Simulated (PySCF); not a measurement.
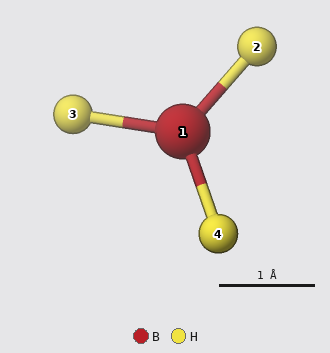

*The structure (ball-and-stick view, seen at an oblique angle; atoms are numbered from 1 in the order of the input).*

Bond lengths as drawn: B–H 1.19 Å.

BH3: property calculation

The run: property calculation of BH3, SMILES B. Method and program: HF/ANO-RCC-VTZP, RHF, sfX2C (PySCF 2.14.0).

The geometry comes from this level: PBE0-D4/def2-TZVP.

**The input (job.py)**
```python
import numpy
from pyscf import gto, scf, lo

mol = gto.Mole()
mol.atom = [
    ('B', (0.013900, -0.015100, -0.005100)),
    ('H', (0.982200, 0.381700, 0.568800)),
    ('H', (-0.276200, -1.171800, 0.043000)),
    ('H', (-0.664400, 0.744900, -0.626900)),
]
mol.max_memory = 1860
mol.charge = 0
mol.verbose = 3
mol.basis = 'ano-rcc-vtzp'
mol.spin = 0
mol.build()

calc0 = mol.RHF()
calc0 = calc0.sfx2c1e()
calc0.conv_tol = 1e-10
calc0.kernel()
if not calc0.converged:
    calc0 = calc0.newton().run(calc0.mo_coeff, calc0.mo_occ)

e_final = calc0.e_tot
print('E = %.10f Eh' % e_final)
calc0.analyze()
quad = calc0.quad_moment()
occ = calc0.mo_coeff[:, calc0.mo_occ > 0]
iaos = lo.vec_lowdin(lo.iao.iao(mol, occ), calc0.get_ovlp())
c = iaos.T @ calc0.get_ovlp() @ occ
pop_iao, q_iao = scf.hf.mulliken_pop(lo.iao.reference_mol(mol), (c * calc0.mo_occ[calc0.mo_occ > 0]) @ c.T, numpy.eye(c.shape[0]), verbose=0)
print('IAO charges', numpy.round(q_iao, 4))
```

Run on 1 thread of Arm Neoverse V1, 24 GiB of memory available, shared host.

Command:
```bash
OMP_NUM_THREADS=1 python job.py
```

**The program's output**
```
converged SCF energy = -26.4085913293288
E = -26.4085913293 Eh
**** MO energy ****
MO #1   energy= -7.61524966856151  occ= 2
MO #2   energy= -0.703932996938525 occ= 2
MO #3   energy= -0.49793458784143  occ= 2
MO #4   energy= -0.497924136819185 occ= 2
MO #5   energy= 0.0578158601706791 occ= 0
MO #6   energy= 0.0696713583264692 occ= 0
MO #7   energy= 0.0786236596754268 occ= 0
MO #8   energy= 0.0786249584637496 occ= 0
MO #9   energy= 0.268528133858455  occ= 0
MO #10  energy= 0.268534276180869  occ= 0
MO #11  energy= 0.288455411217377  occ= 0
MO #12  energy= 0.374390991793196  occ= 0
MO #13  energy= 0.374401602477033  occ= 0
MO #14  energy= 0.404851846755149  occ= 0
MO #15  energy= 0.404858389506332  occ= 0
MO #16  energy= 0.426370445407988  occ= 0
MO #17  energy= 0.509401397422783  occ= 0
MO #18  energy= 0.564229812461587  occ= 0
MO #19  energy= 0.658737511488281  occ= 0
MO #20  energy= 0.729080961258383  occ= 0
MO #21  energy= 0.729088959906306  occ= 0
MO #22  energy= 0.765727898680979  occ= 0
MO #23  energy= 0.765729585686754  occ= 0
MO #24  energy= 0.782375917201477  occ= 0
MO #25  energy= 0.80682357292765   occ= 0
MO #26  energy= 0.806837643001173  occ= 0
MO #27  energy= 0.842816519949981  occ= 0
MO #28  energy= 1.18287089825506   occ= 0
MO #29  energy= 1.18290475171408   occ= 0
MO #30  energy= 1.57190121542546   occ= 0
MO #31  energy= 1.57236166649001   occ= 0
MO #32  energy= 1.57236920115978   occ= 0
MO #33  energy= 1.79107301986517   occ= 0
MO #34  energy= 1.79111758577787   occ= 0
MO #35  energy= 1.81954838212913   occ= 0
MO #36  energy= 1.9173562629652    occ= 0
MO #37  energy= 2.21766404287127   occ= 0
MO #38  energy= 2.21768581091808   occ= 0
MO #39  energy= 2.295210653571     occ= 0
MO #40  energy= 2.29521773156074   occ= 0
MO #41  energy= 2.31585673039889   occ= 0
MO #42  energy= 2.3514281224027    occ= 0
MO #43  energy= 2.35146253254053   occ= 0
MO #44  energy= 2.52811969779508   occ= 0
MO #45  energy= 2.53354777706789   occ= 0
MO #46  energy= 2.53356939780728   occ= 0
MO #47  energy= 2.53977402295608   occ= 0
MO #48  energy= 2.57576157478147   occ= 0
MO #49  energy= 2.57581720785055   occ= 0
MO #50  energy= 2.60904490303174   occ= 0
MO #51  energy= 3.07544003754611   occ= 0
MO #52  energy= 3.1460748719545    occ= 0
MO #53  energy= 3.14612554808827   occ= 0
MO #54  energy= 3.21137259449712   occ= 0
MO #55  energy= 3.43022171245225   occ= 0
MO #56  energy= 3.43026531285112   occ= 0
MO #57  energy= 3.48166211999434   occ= 0
MO #58  energy= 3.48176338806776   occ= 0
MO #59  energy= 3.5261882679985    occ= 0
MO #60  energy= 3.98102317866777   occ= 0
MO #61  energy= 4.15137550422384   occ= 0
MO #62  energy= 4.15141414595451   occ= 0
MO #63  energy= 4.42261568425025   occ= 0
MO #64  energy= 4.42268349904968   occ= 0
MO #65  energy= 4.6445481660692    occ= 0
MO #66  energy= 4.81565710689903   occ= 0
MO #67  energy= 4.81566702025186   occ= 0
MO #68  energy= 5.61919967484388   occ= 0
MO #69  energy= 6.79702700543257   occ= 0
MO #70  energy= 12.8669960968831   occ= 0
MO #71  energy= 12.9295690655181   occ= 0
MO #72  energy= 12.9297888593678   occ= 0
 ** Mulliken atomic charges  **
charge of    0B =      0.02200
charge of    1H =     -0.00733
charge of    2H =     -0.00733
charge of    3H =     -0.00733
Dipole moment(X, Y, Z, Debye):  0.00007, -0.00003, -0.00017
Traceless quadrupole moment (Debye*A):

IAO charges [ 0.0444 -0.0148 -0.0148 -0.0148]
```

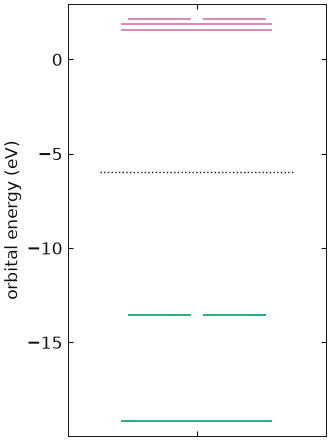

*Orbital energies near the frontier; the dotted line parts filled from empty levels, and levels within 0.02 eV of each other stand side by side.*

Highest filled −13.55 eV, lowest empty 1.57 eV, 15.12 eV apart.

**Summary**

```csv
quantity,value
outcome,converged
total energy,−26.408591 hartree
basis functions,72
HOMO,−13.55 eV
LUMO,1.57 eV
dipole moment,0.00 D
wall time,3 s
peak memory,0.17 GiB
```
